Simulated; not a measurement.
# C2H7Al: single point in a Gaussian basis, by script

A script is to give a single point in a Gaussian basis; the system is C2H7Al.

Program: an electronic-structure code through its Python package. Level of theory: Hartree-Fock/cc-pVDZ. These are calculated values, not measurements.

### Step 1. The structure

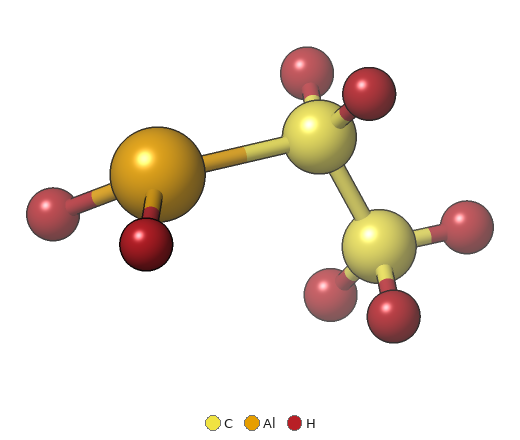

The structure that the script starts from, seen from a chosen angle (carbon yellow, aluminium amber, hydrogen red).

No structure file is read: the coordinates are typed or built in the script.

### Step 2. The script

File energy.py:

```python
import sys

import dft as az
from ase import Atoms


def main() -> None:
    atoms = Atoms(["C", "C", "Al", "H", "H", "H", "H", "H", "H", "H"], positions=[
        (-0.952, 0.326, -0.6072),
        (-0.128, -0.7686, -0.1123),
        (1.4122, -0.0711, 0.9048),
        (-1.7853, -0.0368, -1.1882),
        (-0.4174, 1.0264, -1.3128),
        (-1.393, 0.9816, 0.2319),
        (0.2772, -1.3581, -0.9672),
        (-0.681, -1.4108, 0.5452),
        (1.157, 0.5878, 2.3926),
        (2.5933, 0.6724, 0.116),
    ])
    system = az.Crystal.molecule_from_ase(atoms)

    setup = (
        system.calculation()
        .basis(gaussian="cc-pVDZ")
        .functional("hf")
    )
    try:
        summary = setup.run(threads=1, pin="off").report
    except az.DftError as error:
        sys.exit(f"{type(error).__name__}: {error}")

    for key in ("converged", "free_energy_ev", "reference_energy_ev", "n_frozen", "n_occupied", "n_virtual"):
        print(f"{key:22s} {summary[key]}")

    state = summary["mean_field"]["state"]
    print(f"mean field: {state['energy']['hartree']:.7f} Ha, <S^2> = {abs(state['spin_squared']):.4f}, stability: {state.get('stability', {}).get('kind')}")


if __name__ == "__main__":
    main()
```

### Step 3. The run

Started as:

```bash
> python energy.py
```

The program printed:

```text
converged              True
free_energy_ev         -8753.68672403604
reference_energy_ev    -8753.68672403604
n_frozen               0
n_occupied             [16, 16]
n_virtual              [65, 65]
mean field: -321.6920536 Ha, <S^2> = 0.0000, stability: minimum
```

Run time: 1.1 s. Hardware: 1 thread of Arm Neoverse V1, shared host; peak memory 0.19 GiB.

### Step 4. The run's own record

The report of the run holds:

| item | value |
| --- | --- |
| SCF cycles in all | 11 |
| orbitals | 81 |
| total energy (eV) | -8753.68672 |

### Step 5. The same input on the command line

The engine's input of that run, saved to a file, gives the whole log.

File input.yaml:

```yaml
crystal:
  periodic: [false, false, false]
  atoms:
    - { symbol: C, position_ang: [-0.952, 0.326, -0.6072] }
    - { symbol: C, position_ang: [-0.128, -0.7686, -0.1123] }
    - { symbol: Al, position_ang: [1.4122, -0.0711, 0.9048] }
    - { symbol: H, position_ang: [-1.7853, -0.0368, -1.1882] }
    - { symbol: H, position_ang: [-0.4174, 1.0264, -1.3128] }
    - { symbol: H, position_ang: [-1.393, 0.9816, 0.2319] }
    - { symbol: H, position_ang: [0.2772, -1.3581, -0.9672] }
    - { symbol: H, position_ang: [-0.681, -1.4108, 0.5452] }
    - { symbol: H, position_ang: [1.157, 0.5878, 2.3926] }
    - { symbol: H, position_ang: [2.5933, 0.6724, 0.116] }
basis:
  gaussian: { orbitals: cc-pVDZ }
hamiltonian:
  xc: hf
```

Started as:

```bash
> dft run input.yaml --threads 1 --pin off --max-ram 4096MiB --backend cpu --events-out ev --progress --plain --runs-dir out
```

The program printed:

```text
Warning: RAYON_NUM_THREADS=1 ignored (pool sized by the plan → 1); use --threads N
Engine: dft, aarch64-unknown-linux-gnu
Functional definition: HF
  exchange = exact_x
  correlation = 0
742 factors; integrals over basis functions are off by at most 9.4e-4 eV
mean field evaluation 1: about -8751.4981 eV, gradient 2.7e1 eV
mean field evaluation 2: about -8751.4997 eV, gradient 2.7e1 eV
mean field evaluation 4: about -8753.6563 eV, gradient 2.8e0 eV
mean field evaluation 8: about -8753.6867 eV, gradient 3.9e-4 eV
mean field -8753.68672404 eV, -321.6920536464 hartree, gradient 1.2e-5 eV, S^2 0.000000; 0 other end points of the search recorded, 0 dependent functions left out
reference -8753.68672404 eV, -321.6920536464 hartree; 16, 16 occupied and 65, 65 virtual orbitals, 742 factors
Total energy: -8753.68672404 eV, -321.6920536464 hartree
```

Run time: 0.69 s. Hardware: 1 thread of Arm Neoverse V1, shared host; peak memory 0.1 GiB.

Script and command line differ by 0.000 meV in the energy.

### Step 6. Results

```
    quantity          value
total energy  -8753.6867 eV
```

The run converged in 11 cycles with 81 orbitals. The geometry is a force-field or estimated start, not a minimum of this method, and the basis set is short of its limit.
